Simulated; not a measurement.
# C2H5AlClNSi: geometry optimisation

Aim: relax C2H5AlClNSi at this level.

Method: RKS r2SCAN0-D4/def2-SVP; program: unnamed code.

### 1 Starting geometry

11 atoms, charge 0, spin multiplicity 1.

Atoms are counted from 1 here; the program's logs count them from 0.

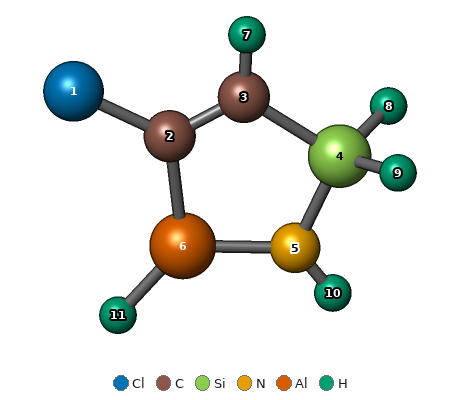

The starting geometry (chlorine blue, carbon brown, silicon green, nitrogen amber, aluminium orange, hydrogen teal); atoms are numbered from 1 in the order of the file.

Geometry (Å):

```
Cl    0.9231   -2.7163   -1.5745
C     0.4046   -1.2599   -0.7340
C     1.2564   -0.5307    0.0335
Si    0.5003    0.9993    0.8423
N    -1.1643    0.9240    0.2736
Al   -1.4184   -0.5110   -0.7858
H     2.3159   -0.8231    0.1640
H     0.6185    0.9305    2.3458
H     1.2236    2.2503    0.4049
H    -1.8336    1.6424    0.5584
H    -2.7606   -0.9624   -1.5073
```

### 2 Relaxation

File input.yaml:

```yaml
crystal:
  periodic: [false, false, false]
  atoms:
    - { symbol: Cl, position_ang: [0.923069, -2.71634, -1.574451] }
    - { symbol: C, position_ang: [0.404632, -1.259944, -0.734043] }
    - { symbol: C, position_ang: [1.256409, -0.530728, 0.033531] }
    - { symbol: Si, position_ang: [0.500301, 0.999252, 0.842252] }
    - { symbol: "N", position_ang: [-1.164262, 0.924011, 0.273632] }
    - { symbol: Al, position_ang: [-1.418383, -0.510997, -0.785827] }
    - { symbol: H, position_ang: [2.315852, -0.823062, 0.163981] }
    - { symbol: H, position_ang: [0.618468, 0.930546, 2.345814] }
    - { symbol: H, position_ang: [1.223552, 2.250342, 0.404899] }
    - { symbol: H, position_ang: [-1.833648, 1.642354, 0.558355] }
    - { symbol: H, position_ang: [-2.760591, -0.962434, -1.507343] }
basis:
  gaussian: { orbitals: def2-SVP }
hamiltonian:
  xc: { name: r2SCAN0 }
  dispersion: d4
output:
  forces: true
relax:
  f_tol: 0.003
  max_steps: 120
```

On the command line:

```
$ dft run input.yaml --threads 1 --pin off --max-ram 2560MiB --backend cpu --events-out ev --progress --plain --runs-dir out
```

Output, shortened:

```text
Warning: RAYON_NUM_THREADS=1 ignored (pool sized by the plan → 1); use --threads N
[...]
Functional definition: r2SCAN0
[...]
1285 factors; integrals over basis functions are off by at most 4.1e-4 eV
[...]
mean field -30627.44994014 eV, -1125.5380252691 hartree, gradient 8.5e-5 eV, S^2 0.000000; 0 other end points of the search recorded, 0 dependent functions left out
[...]
reference -30627.44994954 eV, -1125.5380256142 hartree; 34, 34 occupied and 87, 87 virtual orbitals, 1285 factors
relax step   1: F+E_penalty+E_count = -30627.55004274 eV  Δ(F+E_penalty+E_count) = +0.000e0 eV  max|allowed force component| = 3.988e-1 eV/Å  Δτ_max = 0.0000 Å  (26 SCF iters, accepted)
[...]
relax step   6: F+E_penalty+E_count = -30627.58869952 eV  Δ(F+E_penalty+E_count) = -1.984e-4 eV  max|allowed force component| = 4.784e-3 eV/Å  Δτ_max = 0.0050 Å  (25 SCF iters, accepted)
[...]
relax step   7: F+E_penalty+E_count = -30627.58870072 eV  Δ(F+E_penalty+E_count) = -1.203e-6 eV  max|allowed force component| = 1.519e-3 eV/Å  Δτ_max = 0.0006 Å  (22 SCF iters, accepted)
1285 factors; integrals over basis functions are off by at most 4.0e-4 eV
[...]
mean field -30627.48800549 eV, -1125.5394241446 hartree, gradient 2.3e-5 eV, S^2 0.000000; 1 other end points of the search recorded, 0 dependent functions left out
[...]
reference -30627.48801483 eV, -1125.5394244880 hartree; 34, 34 occupied and 87, 87 virtual orbitals, 1285 factors
Total energy: -30627.58871006 eV, -1125.5431249696 hartree
Atom 0 at     0.926196    -2.694742    -1.551788 Å, force    -0.001213     0.000530     0.000071 eV/Å
Atom 1 at     0.397913    -1.248808    -0.726873 Å, force     0.001100     0.000271     0.000513 eV/Å
Atom 2 at     1.241867    -0.525692     0.029502 Å, force    -0.000424     0.000025    -0.000134 eV/Å
Atom 3 at     0.493167     0.994794     0.836803 Å, force     0.000977    -0.000301     0.000134 eV/Å
Atom 4 at    -1.150650     0.917016     0.273633 Å, force    -0.000634     0.000429     0.000013 eV/Å
Atom 5 at    -1.410576    -0.500435    -0.776208 Å, force     0.001342    -0.001519    -0.000601 eV/Å
Atom 6 at     2.288590    -0.822919     0.151034 Å, force    -0.000686     0.000118    -0.000167 eV/Å
Atom 7 at     0.614268     0.921114     2.321407 Å, force    -0.000107     0.000060     0.000069 eV/Å
Atom 8 at     1.208532     2.230489     0.406152 Å, force    -0.000175     0.000185     0.000032 eV/Å
Atom 9 at    -1.813249     1.626491     0.553166 Å, force     0.000017     0.000024     0.000044 eV/Å
Atom 10 at    -2.730657    -0.954308    -1.496028 Å, force    -0.000197     0.000179     0.000025 eV/Å
Dipole moment:    -0.280115     0.330045     0.138775 e Å
```

Run time: 1.8 min. Hardware: 1 thread of Arm Neoverse V1, shared host; peak memory 0.33 GiB.

The steps of the relaxation:

```
step  energy from step 1 (eV)  largest force component (eV/Å)
   1                   0.0000                          0.3988
   2                  -0.0349                          0.1844
   3                  -0.0385                          0.0626
   4                  -0.0385                          0.0614
   5                  -0.0382                          0.0558
   6                  -0.0387                          0.0048
   7                  -0.0387                          0.0015
```

Bonds that changed most:

```
   bond  before (Å)  after (Å)  change (Å)
 Si4–N5       1.761      1.739      -0.021
 N5–Al6       1.802      1.783      -0.019
Al6–H11       1.589      1.571      -0.019
 Si4–H9       1.510      1.491      -0.018
 Si4–H8       1.510      1.491      -0.018
  C2–C3       1.359      1.344      -0.014
 C2–Al6       1.972      1.958      -0.014
 Cl1–C2       1.760      1.747      -0.013
```

### 3 What came out

| quantity | value |
| --- | --- |
| energy gained | 0.0387 eV |
| root mean square move | 0.024 Å |
| dipole moment | 2.18 D |

What this shows: Bond lengths: Cl1–C2 1.747 Å, C2–C3 1.344 Å, C2–Al6 1.958 Å, C3–Si4 1.877 Å, C3–H7 1.095 Å, Si4–N5 1.739 Å, Si4–H8 1.491 Å, Si4–H9 1.491 Å, N5–Al6 1.783 Å, N5–H10 1.010 Å, Al6–H11 1.571 Å. Angles: Cl1–C2–C3 121.4°, Cl1–C2–Al6 125.7°, C3–C2–Al6 112.9°, C2–C3–Si4 115.3°, C2–C3–H7 121.1°, Si4–C3–H7 123.6°, C3–Si4–N5 101.6°, C3–Si4–H8 110.8°, C3–Si4–H9 110.8°, N5–Si4–H8 113.4°, N5–Si4–H9 113.4°, H8–Si4–H9 106.8°, Si4–N5–Al6 111.3°, Si4–N5–H10 119.9°, Al6–N5–H10 128.7°, C2–Al6–N5 98.9°, C2–Al6–H11 132.6°, N5–Al6–H11 128.5°. No frequencies were computed here.
